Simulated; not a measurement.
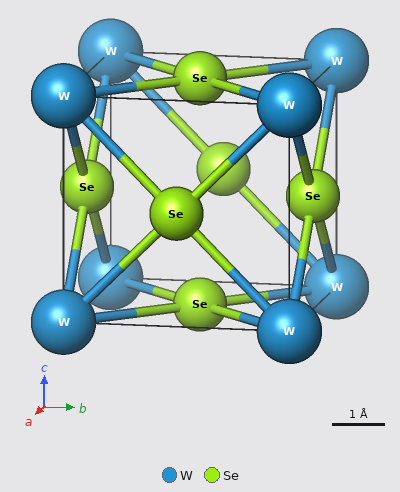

*The starting structure (ball-and-stick view of the cell of the calculation, seen slightly off an axis).*

# Geometry relaxation, with input and output: WSe₃ (part 1 of 2)

The run: geometry relaxation of WSe₃ (4 atoms in the cell). Method and program: DFT PBE, scalar-relativistic, plane waves, PAW, spin-polarised.

The structure was made by swapping elements on the sites of another compound; it need not be a known phase. It belongs to a series of runs on one base structure; here: Cu3Au (L1_2) type (Pm-3m, No. 221).

### Log
```
Engine: dft, aarch64-unknown-linux-gnu
Pseudopotentials: kind: paw
Pseudopotential: W, paw, valence charge 14, recommended cutoff 420 eV (normal), W.paw
Pseudopotential: Se, paw, valence charge 16, recommended cutoff 420 eV (normal), Se.paw
Functional definition: PBE
  parameter kappa = 0.804
  parameter beta = 0.06672455060314922
  exchange = pbe_x(kappa = kappa, mu = beta*pi^2/3)
  correlation = pbe_c(beta = beta)
Crystal: 4 atoms, lattice volume = 92.251 Å³
Basis set: ecut = 420 eV, 1839 PW (Γ), exchange–correlation on 64×64×64 points (8 copies of the dense FFT grid, shifted against one another)
Bands: 39, of which v1, the nominal top of the filled ones, is band 31 counted from 1 (30 counted from 0)
Symmetry: 48 space group operations
Space group: Pm-3m (ITA 221), of the structure as read, at distance tolerance 4.5e-5 Å
Magnetic group: BNS 221.92 (UNI 1594), of the structure as read, at distance tolerance 4.5e-5 Å
k-points: 10 of 64
Non-local potential: W, projectors of the file, l = 0: 3, l = 1: 2, l = 2: 2, l = 3: 1
Non-local potential: Se, projectors of the file, l = 0: 2, l = 1: 2, l = 2: 3, l = 3: 1
PAW form: soft (Blöchl's): semilocal exchange-correlation on the pseudo side does not see the compensation charge
PAW one-centre angular grid: W, 590 points (default); XC on 64 Gauss nodes
PAW one-centre angular grid: Se, 590 points (default); XC on 64 Gauss nodes
Initial density: superposition of atomic densities (chi_scale 0.1, normalization cell)
Starting moments: Σ|m| = 2.92 μB on 1 of 4 sites
Initial wavefunctions: pseudopotential atomic-orbital guess
Functional: x = pbe(κ = 0.804, μ = 0.2195149727645171), c = pbe(β = 0.06672455060314922)
SCF iter   1: F=—  HF=-26786.872130 eV  |F-HF|=—  |Δ(HF+E_count)|=         —  Δρ=1.81e-2 (↑1.81e-2 ↓1.12e-2)  dr2=1.96e0  dr2_m=4.56e-2  M=2.472 μB ∫|m|=2.894 μB  β_m=0.30  ethr=3.10e-3  ⟨swp⟩=5.8  Hψ=2947  notcnv=0
preconditioner: auto → Kerker (q_TF=auto, 2.553 Å⁻¹)  [metal: Δε(μ)=0.030 eV  Ē_g=8.019 eV  σ=0.100 eV  W_gap=0.17  n_scr=26 (ndim 8)  ℏωp=18.9 eV  f_vac=0.000  D(μ)=7.01/eV (n_scr^D=80)]
spin=Collinear: Kerker preconditioning applied to the charge; magnetization (m = ρ↑ − ρ↓) channel mixes plain (no charge-response kernel on spin).
SCF iter   2: F=—  HF=-26786.747692 eV  |F-HF|=—  |Δ(HF+E_count)|=   1.24e-1  Δρ=7.51e-3 (↑5.12e-3 ↓7.51e-3)  dr2=7.56e-2  dr2_m=1.28e-2  M=2.884 μB ∫|m|=3.320 μB  β_m=0.30  ethr=3.10e-3  ⟨swp⟩=1.9  Hψ=1027  notcnv=0  defer=6
Mixer restart at iter 2: flushing history
preconditioner: auto → Resta (q_TF=auto, 2.553 Å⁻¹)  ε∞=6.8  [insulator: Δε(μ)=0.116 eV  Ē_g=7.895 eV  σ=0.100 eV  W_gap=0.58  n_scr=26 (ndim 8)  ℏωp=18.9 eV  f_vac=0.000  D(μ)=3.48/eV (n_scr^D=26)  ε∞_Penn≈6.8]
spin=Collinear: Resta preconditioning applied to the charge; magnetization (m = ρ↑ − ρ↓) channel mixes plain (no charge-response kernel on spin).
spin-set hold released at iteration 2 (the charge has settled, or the pull on large starting moments outlasts its swing): the magnetisation degrees of freedom join the quasi-Newton model from the next iteration; the mixer history was flushed
SCF iter   3: F=—  HF=-26786.764775 eV  |F-HF|=—  |Δ(HF+E_count)|=   1.71e-2  Δρ=5.93e-3 (↑3.94e-3 ↓5.93e-3)  dr2=4.24e-2  dr2_m=8.98e-3  M=2.911 μB ∫|m|=3.387 μB  β_m=0.65  ethr=1.22e-4  ⟨swp⟩=1.1  Hψ=754  notcnv=0  defer=27
SCF iter   4: F=—  HF=-26786.803973 eV  |F-HF|=—  |Δ(HF+E_count)|=   3.92e-2  Δρ=3.15e-3 (↑3.15e-3 ↓1.36e-3)  dr2=1.73e-2  dr2_m=3.08e-3  M=2.998 μB ∫|m|=3.631 μB  β_m=0.61  ethr=6.83e-5  ⟨swp⟩=2.0  Hψ=1143  notcnv=0  defer=27
SCF iter   5: F=—  HF=-26786.806038 eV  |F-HF|=—  |Δ(HF+E_count)|=   2.06e-3  Δρ=1.14e-3 (↑7.11e-4 ↓1.14e-3)  dr2=2.05e-3  dr2_m=5.48e-4  M=3.013 μB ∫|m|=3.670 μB  β_m=0.68  ethr=2.78e-5  ⟨swp⟩=2.4  Hψ=1152  notcnv=0  defer=27
SCF iter   6: F=—  HF=-26786.807206 eV  |F-HF|=—  |Δ(HF+E_count)|=   1.17e-3  Δρ=5.85e-4 (↑5.85e-4 ↓4.80e-4)  dr2=8.66e-5  dr2_m=2.23e-4  M=3.021 μB ∫|m|=3.709 μB  β_m=0.75  ethr=3.30e-6  ⟨swp⟩=2.1  Hψ=968  notcnv=0  defer=27
SCF iter   7: F=—  HF=-26786.807597 eV  |F-HF|=—  |Δ(HF+E_count)|=   3.91e-4  Δρ=2.81e-4 (↑2.81e-4 ↓1.19e-4)  dr2=9.04e-5  dr2_m=3.07e-5  M=3.024 μB ∫|m|=3.733 μB  β_m=0.88  ethr=1.40e-7  ⟨swp⟩=2.0  Hψ=1404  notcnv=0  defer=27
SCF iter   8: F=—  HF=-26786.807629 eV  |F-HF|=—  |Δ(HF+E_count)|=   3.25e-5  Δρ=2.78e-5 (↑2.78e-5 ↓1.61e-5)  dr2=1.07e-6  dr2_m=3.08e-7  M=3.025 μB ∫|m|=3.741 μB  β_m=0.94  ethr=1.40e-7  ⟨swp⟩=2.0  Hψ=1006  notcnv=0  defer=27
iter 9 did not close the SCF: its close was put off for a magnetic moment that had not settled (scf_convergence_deferred on its scf_iter line)
SCF iter   9: F=-26786.807630 eV  HF=-26786.807630 eV  |F-HF|=1.03e-8  |Δ(HF+E_count)|=   5.88e-7  Δρ=3.49e-6 (↑3.49e-6 ↓3.36e-6)  dr2=1.87e-8  dr2_m=5.44e-9  M=3.025 μB ∫|m|=3.741 μB  β_m=0.97  ethr=1.61e-10  ⟨swp⟩=7.6  Hψ=3524  notcnv=0
iter 10 did not close the SCF: its close was put off until two iterations running show no level that it waits for move by more than its bar (scf_convergence_deferred on its scf_iter line)
SCF iter  10: F=-26786.807630 eV  HF=-26786.807630 eV  |F-HF|=3.24e-9  |Δ(HF+E_count)|=   2.14e-8  Δρ=8.67e-7 (↑8.67e-7 ↓5.80e-7)  dr2=4.67e-9  dr2_m=1.37e-10  M=3.025 μB ∫|m|=3.741 μB  β_m=0.98  ethr=3.01e-11  ⟨swp⟩=2.0  Hψ=2170  notcnv=0
SCF iter  11: F=-26786.807630 eV  HF=-26786.807630 eV  |F-HF|=2.18e-11  |Δ(HF+E_count)|=  5.82e-11  Δρ=1.68e-7 (↑1.17e-7 ↓1.68e-7)  dr2=1.10e-10  dr2_m=6.37e-12  M=3.025 μB ∫|m|=3.741 μB  ethr=7.53e-12  ⟨swp⟩=1.9  Hψ=1887  notcnv=0
SCF 1 converged in 11 iterations: F = -26786.807630 eV  dr2 = 1.10e-10
  greatest PAW one-centre occupation: 1.000 electrons in one spin orbital (limit 2), on the Se atom at site 1 (counted from 0), in its partial waves of l = 2
relax step   1: F+E_penalty+E_count = -26786.80763009 eV  Δ(F+E_penalty+E_count) = +0.000e0 eV  max|allowed force component| = 4.388e-30 eV/Å  Δτ_max = 0.0000 Å  P = -10.157 GPa  Ω = 92.251 Å³  (11 SCF iters, dr2 threshold 1.00e-7 eV, accepted)
Crystal: 4 atoms, lattice volume = 79.406 Å³
Basis set: ecut = 420 eV, 1551 PW (Γ), exchange–correlation on 64×64×64 points (8 copies of the dense FFT grid, shifted against one another)
Initial density: handed on by an earlier stage of this run
Starting moments: Σ|m| = 2.92 μB on 1 of 4 sites; this step starts from the density that it was given
Initial wavefunctions: those handed on with the density
iter 1 solved again at ethr=3.95e-4 eV; its pass at ethr=3.10e-3 eV (dr2=2.45e-1 eV) is discarded
SCF iter   1: F=—  HF=-26787.345421 eV  |F-HF|=—  |Δ(HF+E_count)|=         —  Δρ=1.19e-2 (↑5.78e-3 ↓1.19e-2)  dr2=2.42e-1  dr2_m=4.69e-2  M=2.721 μB ∫|m|=3.258 μB  β_m=0.30  ethr=3.95e-4  ⟨swp⟩=1.0  Hψ=3477  notcnv=0
preconditioner: auto → Kerker (q_TF=auto, 2.618 Å⁻¹)  [metal: Δε(μ)=0.025 eV  Ē_g=8.708 eV  σ=0.100 eV  W_gap=0.14  n_scr=26 (ndim 8)  ℏωp=20.4 eV  f_vac=0.000  D(μ)=3.02/eV (n_scr^D=26)]
spin=Collinear: Kerker preconditioning applied to the charge; magnetization (m = ρ↑ − ρ↓) channel mixes plain (no charge-response kernel on spin).
SCF iter   2: F=—  HF=-26787.333489 eV  |F-HF|=—  |Δ(HF+E_count)|=   1.19e-2  Δρ=7.82e-3 (↑5.75e-3 ↓7.82e-3)  dr2=4.69e-2  dr2_m=3.12e-2  M=2.740 μB ∫|m|=3.233 μB  β_m=0.50  ethr=3.91e-4  ⟨swp⟩=1.0  Hψ=780  notcnv=0
SCF iter   3: F=—  HF=-26787.345748 eV  |F-HF|=—  |Δ(HF+E_count)|=   1.23e-2  Δρ=4.12e-3 (↑4.12e-3 ↓3.30e-3)  dr2=3.40e-3  dr2_m=9.55e-3  M=2.698 μB ∫|m|=3.136 μB  β_m=0.75  ethr=7.57e-5  ⟨swp⟩=1.5  Hψ=823  notcnv=0
SCF iter   4: F=—  HF=-26787.358688 eV  |F-HF|=—  |Δ(HF+E_count)|=   1.29e-2  Δρ=2.09e-3 (↑1.60e-3 ↓2.09e-3)  dr2=1.72e-3  dr2_m=2.37e-3  M=2.497 μB ∫|m|=2.903 μB  β_m=0.81  ethr=5.48e-6  ⟨swp⟩=2.1  Hψ=1469  notcnv=0  defer=1
SCF iter   5: F=—  HF=-26787.367387 eV  |F-HF|=—  |Δ(HF+E_count)|=   8.70e-3  Δρ=2.12e-3 (↑2.12e-3 ↓2.05e-3)  dr2=2.83e-4  dr2_m=3.07e-3  M=2.321 μB ∫|m|=2.709 μB  β_m=0.91  ethr=2.77e-6  ⟨swp⟩=2.0  Hψ=1406  notcnv=0  defer=1
SCF iter   6: F=—  HF=-26787.377956 eV  |F-HF|=—  |Δ(HF+E_count)|=   1.06e-2  Δρ=2.52e-3 (↑2.52e-3 ↓2.41e-3)  dr2=4.16e-4  dr2_m=4.30e-3  M=2.117 μB ∫|m|=2.491 μB  β_m=0.73  ethr=4.56e-7  ⟨swp⟩=2.6  Hψ=1462  notcnv=0  defer=1
SCF iter   7: F=—  HF=-26787.389142 eV  |F-HF|=—  |Δ(HF+E_count)|=   1.12e-2  Δρ=2.60e-3 (↑2.17e-3 ↓2.60e-3)  dr2=2.71e-3  dr2_m=3.86e-3  M=1.920 μB ∫|m|=2.273 μB  β_m=0.26  ethr=4.56e-7  ⟨swp⟩=2.5  Hψ=1433  notcnv=0  defer=1
SCF iter   8: F=—  HF=-26787.397040 eV  |F-HF|=—  |Δ(HF+E_count)|=   7.90e-3  Δρ=1.68e-3 (↑1.68e-3 ↓1.15e-3)  dr2=3.67e-3  dr2_m=1.17e-3  M=1.832 μB ∫|m|=2.135 μB  β_m=0.27  ethr=4.56e-7  ⟨swp⟩=2.5  Hψ=1507  notcnv=0  defer=1
SCF iter   9: F=—  HF=-26787.405377 eV  |F-HF|=—  |Δ(HF+E_count)|=   8.34e-3  Δρ=7.96e-4 (↑7.96e-4 ↓6.93e-4)  dr2=1.74e-3  dr2_m=2.40e-4  M=1.555 μB ∫|m|=1.801 μB  β_m=0.74  ethr=4.56e-7  ⟨swp⟩=3.0  Hψ=1627  notcnv=0  defer=8
SCF iter  10: F=—  HF=-26787.406844 eV  |F-HF|=—  |Δ(HF+E_count)|=   1.47e-3  Δρ=7.75e-4 (↑4.24e-4 ↓7.75e-4)  dr2=1.10e-3  dr2_m=1.40e-4  M=1.419 μB ∫|m|=1.632 μB  β_m=0.87  ethr=4.56e-7  ⟨swp⟩=2.5  Hψ=1470  notcnv=0  defer=14
SCF iter  11: F=—  HF=-26787.407576 eV  |F-HF|=—  |Δ(HF+E_count)|=   7.32e-4  Δρ=6.21e-4 (↑3.64e-4 ↓6.21e-4)  dr2=1.43e-4  dr2_m=1.65e-4  M=1.334 μB ∫|m|=1.527 μB  β_m=0.58  ethr=4.56e-7  ⟨swp⟩=2.0  Hψ=1413  notcnv=0  defer=19
SCF iter  12: F=—  HF=-26787.410537 eV  |F-HF|=—  |Δ(HF+E_count)|=   2.96e-3  Δρ=1.42e-3 (↑1.42e-3 ↓8.90e-4)  dr2=1.17e-3  dr2_m=9.11e-4  M=1.104 μB ∫|m|=1.261 μB  β_m=0.80  ethr=2.30e-7  ⟨swp⟩=3.0  Hψ=1531  notcnv=0  defer=20
SCF iter  13: F=—  HF=-26787.415640 eV  |F-HF|=—  |Δ(HF+E_count)|=   5.10e-3  Δρ=2.49e-3 (↑2.49e-3 ↓1.34e-3)  dr2=6.12e-3  dr2_m=2.40e-3  M=0.888 μB ∫|m|=1.013 μB  β_m=0.60  ethr=2.30e-7  ⟨swp⟩=3.0  Hψ=1520  notcnv=0  defer=21  recentre
SCF iter  14: F=—  HF=-26787.414723 eV  |F-HF|=—  |Δ(HF+E_count)|=   9.17e-4  Δρ=2.68e-3 (↑2.68e-3 ↓1.18e-3)  dr2=8.94e-3  dr2_m=2.35e-3  M=0.927 μB ∫|m|=1.055 μB  β_m=0.66  ethr=2.30e-7  ⟨swp⟩=2.0  Hψ=1129  notcnv=0  defer=25
SCF iter  15: F=—  HF=-26787.419298 eV  |F-HF|=—  |Δ(HF+E_count)|=   4.57e-3  Δρ=3.25e-3 (↑3.25e-3 ↓9.48e-4)  dr2=1.75e-2  dr2_m=2.64e-3  M=0.824 μB ∫|m|=0.931 μB  β_m=0.23  ethr=2.30e-7  ⟨swp⟩=2.5  Hψ=1417  notcnv=0  defer=25
SCF iter  16: F=—  HF=-26787.416239 eV  |F-HF|=—  |Δ(HF+E_count)|=   3.06e-3  Δρ=2.31e-3 (↑1.52e-3 ↓2.31e-3)  dr2=1.07e-3  dr2_m=2.44e-3  M=0.862 μB ∫|m|=0.991 μB  β_m=0.29  ethr=2.30e-7  ⟨swp⟩=2.5  Hψ=1437  notcnv=0  defer=25
SCF iter  17: F=—  HF=-26787.410158 eV  |F-HF|=—  |Δ(HF+E_count)|=   6.08e-3  Δρ=1.09e-3 (↑1.09e-3 ↓1.02e-3)  dr2=4.19e-5  dr2_m=7.97e-4  M=1.126 μB ∫|m|=1.289 μB  β_m=0.34  ethr=2.30e-7  ⟨swp⟩=3.0  Hψ=1552  notcnv=0  defer=25
SCF iter  18: F=—  HF=-26787.407352 eV  |F-HF|=—  |Δ(HF+E_count)|=   2.81e-3  Δρ=4.79e-4 (↑4.79e-4 ↓3.51e-4)  dr2=2.63e-5  dr2_m=1.15e-4  M=1.379 μB ∫|m|=1.577 μB  β_m=0.48  ethr=6.76e-8  ⟨swp⟩=3.0  Hψ=1614  notcnv=0  defer=25
SCF iter  19: F=—  HF=-26787.407692 eV  |F-HF|=—  |Δ(HF+E_count)|=   3.39e-4  Δρ=4.46e-4 (↑4.46e-4 ↓4.01e-4)  dr2=2.08e-5  dr2_m=1.24e-4  M=1.336 μB ∫|m|=1.528 μB  β_m=0.74  ethr=4.23e-8  ⟨swp⟩=2.1  Hψ=1453  notcnv=0  defer=25
SCF iter  20: F=—  HF=-26787.408846 eV  |F-HF|=—  |Δ(HF+E_count)|=   1.15e-3  Δρ=7.59e-4 (↑5.25e-4 ↓7.59e-4)  dr2=2.35e-4  dr2_m=2.91e-4  M=1.219 μB ∫|m|=1.401 μB  β_m=0.87  ethr=3.35e-8  ⟨swp⟩=3.0  Hψ=1547  notcnv=0  defer=25  recentre
SCF iter  21: F=—  HF=-26787.407929 eV  |F-HF|=—  |Δ(HF+E_count)|=   9.17e-4  Δρ=6.13e-4 (↑3.58e-4 ↓6.13e-4)  dr2=2.92e-4  dr2_m=1.58e-4  M=1.308 μB ∫|m|=1.498 μB  β_m=0.94  ethr=3.35e-8  ⟨swp⟩=2.9  Hψ=1501  notcnv=0  defer=25
SCF iter  22: F=—  HF=-26787.407236 eV  |F-HF|=—  |Δ(HF+E_count)|=   6.93e-4  Δρ=4.62e-4 (↑3.40e-4 ↓4.62e-4)  dr2=1.04e-4  dr2_m=1.11e-4  M=1.391 μB ∫|m|=1.592 μB  β_m=0.42  ethr=3.35e-8  ⟨swp⟩=3.0  Hψ=1501  notcnv=0  defer=25
SCF iter  23: F=—  HF=-26787.406843 eV  |F-HF|=—  |Δ(HF+E_count)|=   3.94e-4  Δρ=3.63e-4 (↑3.63e-4 ↓3.46e-4)  dr2=1.36e-5  dr2_m=8.68e-5  M=1.441 μB ∫|m|=1.649 μB  β_m=0.71  ethr=3.35e-8  ⟨swp⟩=2.5  Hψ=1414  notcnv=0  defer=25
SCF iter  24: F=—  HF=-26787.406150 eV  |F-HF|=—  |Δ(HF+E_count)|=   6.92e-4  Δρ=5.36e-4 (↑5.36e-4 ↓4.27e-4)  dr2=1.68e-5  dr2_m=1.63e-4  M=1.516 μB ∫|m|=1.738 μB  β_m=0.99  ethr=2.20e-8  ⟨swp⟩=3.0  Hψ=1559  notcnv=0  defer=25
SCF iter  25: F=—  HF=-26787.406056 eV  |F-HF|=—  |Δ(HF+E_count)|=   9.38e-5  Δρ=5.85e-4 (↑5.85e-4 ↓4.52e-4)  dr2=3.41e-5  dr2_m=1.89e-4  M=1.526 μB ∫|m|=1.749 μB  β_m=0.06  ethr=2.20e-8  ⟨swp⟩=2.0  Hψ=1156  notcnv=0  defer=25
SCF iter  26: F=—  HF=-26787.406252 eV  |F-HF|=—  |Δ(HF+E_count)|=   1.96e-4  Δρ=6.55e-4 (↑6.55e-4 ↓4.57e-4)  dr2=5.54e-5  dr2_m=2.11e-4  M=1.504 μB ∫|m|=1.719 μB  β_m=0.51  ethr=2.20e-8  ⟨swp⟩=2.0  Hψ=1390  notcnv=0  defer=25
SCF iter  27: F=—  HF=-26787.406377 eV  |F-HF|=—  |Δ(HF+E_count)|=   1.25e-4  Δρ=5.23e-4 (↑5.23e-4 ↓3.77e-4)  dr2=4.06e-5  dr2_m=1.40e-4  M=1.497 μB ∫|m|=1.714 μB  β_m=0.03  ethr=2.20e-8  ⟨swp⟩=2.0  Hψ=1380  notcnv=0  defer=25
SCF iter  28: F=—  HF=-26787.406534 eV  |F-HF|=—  |Δ(HF+E_count)|=   1.57e-4  Δρ=3.87e-4 (↑3.87e-4 ↓3.00e-4)  dr2=1.83e-5  dr2_m=7.98e-5  M=1.479 μB ∫|m|=1.696 μB  β_m=0.15  ethr=2.20e-8  ⟨swp⟩=2.0  Hψ=1380  notcnv=0  defer=25
SCF iter  29: F=—  HF=-26787.407394 eV  |F-HF|=—  |Δ(HF+E_count)|=   8.61e-4  Δρ=4.27e-4 (↑4.27e-4 ↓3.02e-4)  dr2=2.33e-5  dr2_m=9.04e-5  M=1.374 μB ∫|m|=1.571 μB  β_m=0.07  ethr=2.20e-8  ⟨swp⟩=3.0  Hψ=1567  notcnv=0  defer=25
SCF iter  30: F=—  HF=-26787.408524 eV  |F-HF|=—  |Δ(HF+E_count)|=   1.13e-3  Δρ=7.23e-4 (↑7.23e-4 ↓5.17e-4)  dr2=8.35e-5  dr2_m=2.69e-4  M=1.255 μB ∫|m|=1.433 μB  β_m=0.36  ethr=2.20e-8  ⟨swp⟩=3.0  Hψ=1586  notcnv=0  defer=25  recentre
SCF iter  31: F=—  HF=-26787.406132 eV  |F-HF|=—  |Δ(HF+E_count)|=   2.39e-3  Δρ=5.63e-4 (↑5.63e-4 ↓4.00e-4)  dr2=6.22e-5  dr2_m=1.63e-4  M=1.522 μB ∫|m|=1.744 μB  β_m=0.45  ethr=2.20e-8  ⟨swp⟩=3.8  Hψ=1789  notcnv=0  defer=24
SCF iter  32: F=—  HF=-26787.404265 eV  |F-HF|=—  |Δ(HF+E_count)|=   1.87e-3  Δρ=1.01e-3 (↑1.01e-3 ↓7.72e-4)  dr2=2.71e-4  dr2_m=5.65e-4  M=1.639 μB ∫|m|=1.887 μB  ethr=2.20e-8  ⟨swp⟩=5.4  Hψ=3563  notcnv=0
Mixer restart at iter 32: flushing history
iteration 32: the SCF's residuals had fallen too slowly under its mixing. It goes on by minimising its free energy, and can end on another state than longer mixing would; under `scf.algorithm: density_mixing` no SCF does so, but by `scf.convergence.dm_fallback`
SCF iter  33: F=—  HF=-26787.407469 eV  |F-HF|=—  |Δ(HF+E_count)|=   3.20e-3  Δρ=4.04e-4 (↑4.04e-4 ↓3.15e-4)  dr2=6.12e-5  dr2_m=8.96e-5  M=1.361 μB ∫|m|=1.560 μB  ethr=2.20e-8  ⟨swp⟩=4.6  Hψ=4474  notcnv=0
SCF iter  34: F=—  HF=-26787.427286 eV  |F-HF|=—  |Δ(HF+E_count)|=   1.98e-2  Δρ=1.65e-4 (↑1.65e-4 ↓9.90e-5)  dr2=5.83e-5  dr2_m=5.75e-6  M=0.410 μB ∫|m|=0.422 μB  ethr=2.20e-8  ⟨swp⟩=5.2  Hψ=3242  notcnv=0
SCF iter  35: F=—  HF=-26787.427301 eV  |F-HF|=—  |Δ(HF+E_count)|=   1.43e-5  Δρ=3.95e-5 (↑1.62e-5 ↓3.95e-5)  dr2=3.48e-6  dr2_m=2.61e-7  M=0.388 μB ∫|m|=0.399 μB  ethr=2.20e-8  ⟨swp⟩=3.1  Hψ=2509  notcnv=0
SCF iter  36: F=—  HF=-26787.427302 eV  |F-HF|=—  |Δ(HF+E_count)|=   1.38e-6  Δρ=7.05e-6 (↑6.07e-6 ↓7.05e-6)  dr2=4.24e-8  dr2_m=1.96e-8  M=0.380 μB ∫|m|=0.391 μB  ethr=6.45e-10  ⟨swp⟩=3.5  Hψ=2847  notcnv=0
SCF iter  37: F=—  HF=-26787.427302 eV  |F-HF|=—  |Δ(HF+E_count)|=   1.63e-7  Δρ=1.55e-6 (↑1.04e-6 ↓1.55e-6)  dr2=3.54e-9  dr2_m=6.44e-10  M=0.377 μB ∫|m|=0.388 μB  ethr=6.84e-11  ⟨swp⟩=2.5  Hψ=2513  notcnv=0
SCF iter  38: F=-26787.427302 eV  HF=-26787.427302 eV  |F-HF|=4.37e-11  |Δ(HF+E_count)|=   5.18e-9  Δρ=2.11e-7 (↑2.11e-7 ↓1.88e-7)  dr2=6.58e-11  dr2_m=9.71e-12  M=0.377 μB ∫|m|=0.387 μB  ethr=5.70e-12  ⟨swp⟩=1.1  Hψ=2153  notcnv=0
SCF iter  39: F=-26787.427302 eV  HF=-26787.427302 eV  |F-HF|=3.27e-11  |Δ(HF+E_count)|=    0.00e0  Δρ=2.11e-7 (↑2.11e-7 ↓1.88e-7)  dr2=6.57e-11  dr2_m=9.71e-12  M=0.377 μB ∫|m|=0.387 μB  ethr=1.00e-12  ⟨swp⟩=1.0  Hψ=2289  notcnv=0
SCF 2 converged in 39 iterations: F = -26787.427302 eV  dr2 = 6.57e-11
[... from here on the iterations of each SCF are left out, up to the last one ...]
relax step   2: F+E_penalty+E_count = -26787.42730224 eV  Δ(F+E_penalty+E_count) = -6.197e-1 eV  max|allowed force component| = 4.536e-30 eV/Å  Δτ_max = 0.0000 Å  P = -6.286 GPa  Ω = 79.406 Å³  energy of the carried Pulay correction = +1.417e-3 eV  (39 SCF iters, dr2 threshold 4.00e-7 eV, accepted)
Crystal: 4 atoms, lattice volume = 67.962 Å³
Basis set: ecut = 420 eV, 1357 PW (Γ), exchange–correlation on 64×64×64 points (8 copies of the dense FFT grid, shifted against one another)
preconditioner: auto → Kerker (q_TF=auto, 2.687 Å⁻¹)  [metal: Δε(μ)=0.050 eV  Ē_g=9.553 eV  σ=0.100 eV  W_gap=0.27  n_scr=26 (ndim 8)  ℏωp=22.1 eV  f_vac=0.000  D(μ)=3.89/eV (n_scr^D=32)]
spin=Collinear: Kerker preconditioning applied to the charge; magnetization (m = ρ↑ − ρ↓) channel mixes plain (no charge-response kernel on spin).
SCF 3 converged in 12 iterations: F = -26787.345170 eV  dr2 = 5.00e-9
```

Run time: the PBE cell relaxation behind this (4 atoms in its input) took 96 s of wall time on one thread of Arm Neoverse V1, with a peak memory of 0.48 GiB. Command: `dft run input.yaml --threads 1 --pin off --max-ram 2560MiB --backend cpu --events-out ev --progress --plain --runs-dir out`. The host was shared with other jobs. The program was a development build.
